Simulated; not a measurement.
# Calculations on CH₇BN₂

## 1. Relaxation

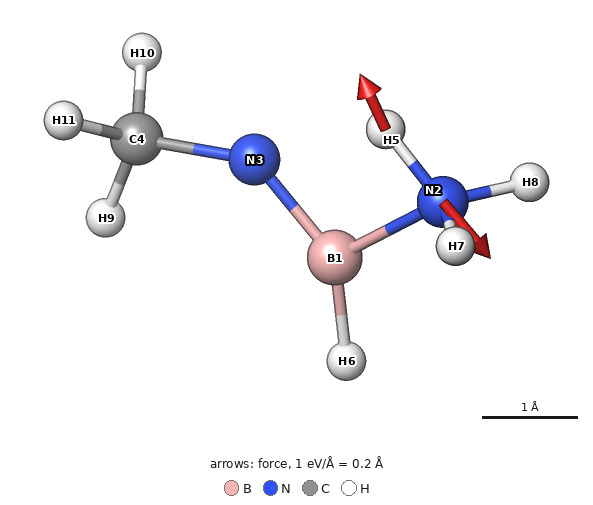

Starting geometry of CH7BN2 (started from a transition state, displaced along its imaginary mode) with the computed forces as red arrows. A ball-and-stick model, seen at a tilt.

These are results of RKS PBE0-D4/def2-TZVP, not measurements.

Input file:
```yaml
crystal:
  periodic: [false, false, false]
  atoms:
    - {symbol: B, position_ang: [0.018376, -0.816465, 0.309152]}
    - {symbol: N, position_ang: [1.633161, -0.799812, 0.255842]}
    - {symbol: N, position_ang: [-0.215011, 0.413951, -0.151050]}
    - {symbol: C, position_ang: [-1.408269, 1.121158, -0.384134]}
    - {symbol: H, position_ang: [1.487841, 0.100806, -0.081770]}
    - {symbol: H, position_ang: [-0.567697, -1.791402, 0.696117]}
    - {symbol: H, position_ang: [2.136087, -0.836364, 1.140066]}
    - {symbol: H, position_ang: [2.091156, -1.423313, -0.405634]}
    - {symbol: H, position_ang: [-2.312358, 0.554233, -0.144099]}
    - {symbol: H, position_ang: [-1.455198, 1.428276, -1.437992]}
    - {symbol: H, position_ang: [-1.408187, 2.049033, 0.203502]}
basis:
  gaussian: {orbitals: def2-TZVP}
hamiltonian: {xc: pbe0, dispersion: d4}
relax: {f_tol: 0.005, max_steps: 200}
```

Command:
```bash
dft run in.yaml --threads 4 --pin off --events-out ev --progress --plain --max-ram 9574MiB
```

Is this structure relaxed? If not, where do the atoms go?

It isn't relaxed: the largest force vector, on N2, is 3.94 eV/Å. The final displacements have little in common with the starting forces (cosine between the two patterns 0.11). After 9 geometry steps the energy has fallen by 8.12 kcal/mol. Largest force component: 3.6 eV/Å at the start, 0.00077 eV/Å at the end. The largest move after the best rigid fit is that of H5, 0.52 Å. By element the largest moves are H 0.52 Å, B 0.21 Å, N 0.19 Å, C 0.09 Å. Near-neighbour distances that change, for instance: N2–H5 0.973 → 1.022 Å, N3–C4 1.407 → 1.431 Å, B1–N3 1.334 → 1.326 Å, C4–H9 1.094 → 1.102 Å. Among the angles between lasting bonds that change: B1–N2–H5 82.6° → 100.5°, N2–B1–N3 98.9° → 109.4°, N2–B1–H6 120.4° → 112.7°. Cost: 18 s on 4 threads of Arm Neoverse V1 (shared host).

## 2. Relaxation

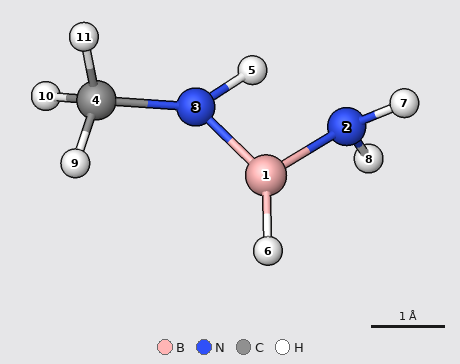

This is the input geometry for a relaxation of CH7BN2 (started from a transition state, displaced along its imaginary mode). Style: ball-and-stick. Shown at a tilt.

The calculation used RKS PBE0-D4/def2-TZVP.

Input file:
```yaml
crystal:
  periodic: [false, false, false]
  atoms:
    - {symbol: B, position_ang: [0.130674, -0.890905, 0.333698]}
    - {symbol: N, position_ang: [1.654289, -0.870807, 0.282387]}
    - {symbol: N, position_ang: [-0.104873, 0.375963, -0.139100]}
    - {symbol: C, position_ang: [-1.322396, 1.125813, -0.388632]}
    - {symbol: H, position_ang: [0.990234, 0.419135, -0.186909]}
    - {symbol: H, position_ang: [-0.587896, -1.777721, 0.690106]}
    - {symbol: H, position_ang: [2.148648, -0.897564, 1.161076]}
    - {symbol: H, position_ang: [2.104324, -1.481477, -0.382315]}
    - {symbol: H, position_ang: [-2.217868, 0.537330, -0.138419]}
    - {symbol: H, position_ang: [-1.421720, 1.417613, -1.438090]}
    - {symbol: H, position_ang: [-1.373516, 2.042720, 0.206198]}
basis:
  gaussian: {orbitals: def2-TZVP}
hamiltonian: {xc: pbe0, dispersion: d4}
relax: {f_tol: 0.005, max_steps: 200}
```

Command:
```bash
dft run in.yaml --threads 4 --pin off --events-out ev --progress --plain --max-ram 9574MiB
```

### Where does the relaxation end?

Over 18 accepted moves (20 points after the start) the energy falls by 44.3 kcal/mol. Largest force component: 2.1 eV/Å at the start, 0.0022 eV/Å at the end. The line search rejected the trial steps at points 7, 18 of the run, counted from 0. H7 moves most after the best rigid fit: 1.28 Å. By element the largest moves are H 1.28 Å, N 0.40 Å, B 0.24 Å, C 0.06 Å. Among the contacts that change: N2–H5 1.525 → 2.700 Å, B1–N2 1.525 → 1.412 Å, N3–H5 1.097 → 1.008 Å, B1–N3 1.373 → 1.407 Å. Among the angles between lasting bonds that change: B1–N3–H5 83.1° → 120.2°, C4–N3–H5 144.0° → 114.2°, N2–B1–N3 98.5° → 123.0°. The run took 34 s on 4 threads of Arm Neoverse V1, on a shared host.

History of the run:

| step | E − E(0), kcal/mol | largest force component, eV/Å | note |
| --- | --- | --- | --- |
| 0 | 0.00 | 2.1247 |  |
| 1 | -8.24 | 1.8337 |  |
| 2 | -18.56 | 2.1155 |  |
| 3 | -25.60 | 1.9358 |  |
| 4 | -29.74 | 0.8216 |  |
| 5 | -30.59 | 0.9981 |  |
| 6 | -31.15 | 0.2608 |  |
| 7 | -31.14 | 0.4336 | rejected |
| 8 | -31.21 | 0.0413 |  |
| 9 | -31.38 | 0.3816 |  |
| 10 | -31.91 | 0.7663 |  |
| 11 | -33.51 | 1.1659 |  |
| 12 | -37.00 | 1.1233 |  |
| 13 | -40.49 | 0.7814 |  |
| 14 | -42.71 | 0.6489 |  |
| 15 | -43.12 | 0.6054 |  |
| 16 | -43.50 | 1.0148 |  |
| 17 | -44.24 | 0.0638 |  |
| 18 | -43.87 | 0.4570 | rejected |
| 19 | -44.25 | 0.0206 |  |
| 20 | -44.25 | 0.0022 |  |

The structure at the end:

```xyz
11

B     0.3104   -0.7310    0.3552
N     1.6249   -1.2371    0.4467
N     0.0027    0.4913   -0.2702
C    -1.3133    1.0625   -0.3948
H     0.7351    1.0500   -0.6783
H    -0.5862   -1.3715    0.8320
H     1.8242   -2.1105    0.8963
H     2.4404   -0.7782    0.0807
H    -2.0370    0.3910    0.0682
H    -1.6083    1.1992   -1.4416
H    -1.3930    2.0344    0.1059
```

After the run, drawn alike:

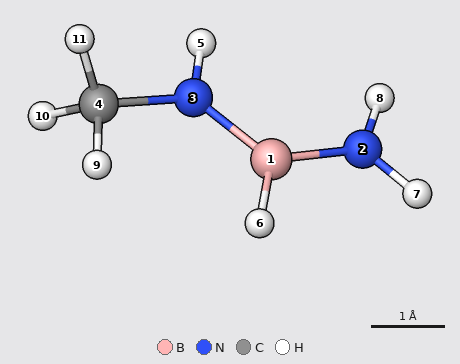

## 3. Reaction

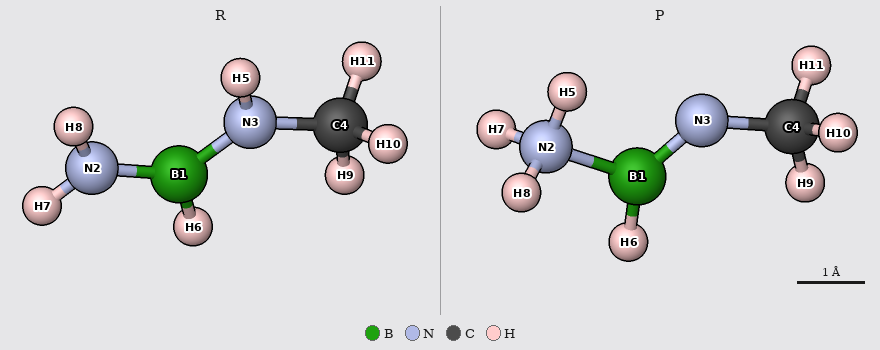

Reactant (R) and product (P) of one elementary step of CH$_{7}$BN$_{2}$. Style: ball-and-stick. Shown from a free direction.

Stationary points at PBE0-D4/def2-TZVP, single-point energies with CCSD(T)/CBS, B3LYP-D4, SPW92 (LDA), RPA@PBE, r2SCAN0-D4, B97M-V (def2-TZVPP where no basis is named). The energies are electronic, without zero-point or thermal terms, and both ends are the minima reached downhill from the saddle, with any fragments still in contact. CCSD(T)/CBS stands for a frozen-core estimate: MP2 correlation extrapolated from def2-TZVPP and def2-QZVPP, CCSD(T) minus MP2 from the smaller set.

R:
```xyz
11

B     0.3074   -0.7315    0.3568
N     1.6202   -1.2411    0.4526
N     0.0049    0.4910   -0.2707
C    -1.3092    1.0657   -0.3997
H     0.7399    1.0473   -0.6773
H    -0.5924   -1.3690    0.8318
H     1.8159   -2.1146    0.9037
H     2.4380   -0.7848    0.0885
H    -2.0361    0.3967    0.0620
H    -1.6009    1.2021   -1.4474
H    -1.3877    2.0383    0.0998
```

P:
```xyz
11

B     0.0807   -0.6282    0.2356
N     1.6833   -0.8473    0.2726
N    -0.1877    0.5882   -0.2174
C    -1.5039    1.1246   -0.3827
H     2.0033    0.0572   -0.0794
H    -0.5300   -1.5935    0.6188
H     2.0587   -1.0092    1.2030
H     2.0146   -1.5918   -0.3347
H    -2.3199    0.4407   -0.0993
H    -1.6734    1.4192   -1.4263
H    -1.6258    2.0403    0.2098
```

Question: Predict the saddle point between them and the barrier.

Answer: From R over the saddle to P, a bond forms: N2–H5 (2.70 → 1.24 → 1.02 Å). A bond breaks: N3–H5 (1.01 → 1.41 → 2.26 Å). The saddle has one imaginary mode, 1474i cm⁻¹. With CCSD(T)/CBS the barrier is 57.9 kcal/mol from R and 11.7 kcal/mol from P, and P lies 46.2 kcal/mol above R.

```csv
level,barrier from R (kcal/mol),barrier from P (kcal/mol),P less R (kcal/mol)
CCSD(T)/CBS,57.9,11.7,46.2
B3LYP-D4,58.0,11.3,46.7
SPW92 (LDA),48.6,4.1,44.5
RPA@PBE,56.6,11.7,44.9
r2SCAN0-D4,58.9,10.7,48.2
B97M-V,58.6,12.7,45.9
```

Against CCSD(T)/CBS, B3LYP-D4 comes closest on the barrier from R (+0.1 kcal/mol) and SPW92 (LDA) misses most (−9.3 kcal/mol).

Saddle geometry:

```xyz
11

B     0.0745   -0.8537    0.3214
N     1.6437   -0.8353    0.2691
N    -0.1599    0.3950   -0.1451
C    -1.3653    1.1235   -0.3864
H     1.2390    0.2600   -0.1343
H    -0.5778   -1.7846    0.6931
H     2.1424   -0.8670    1.1506
H     2.0977   -1.4524   -0.3940
H    -2.2651    0.5458   -0.1413
H    -1.4385    1.4229   -1.4380
H    -1.3909    2.0459    0.2049
```

The saddle point in the same view, with dashed sticks for the bonds that form or break:

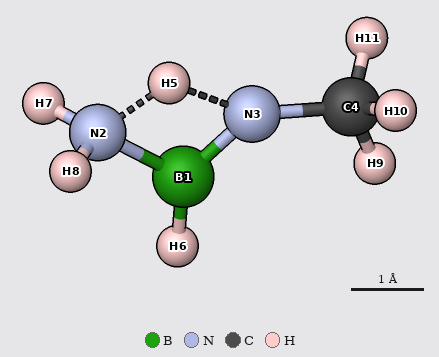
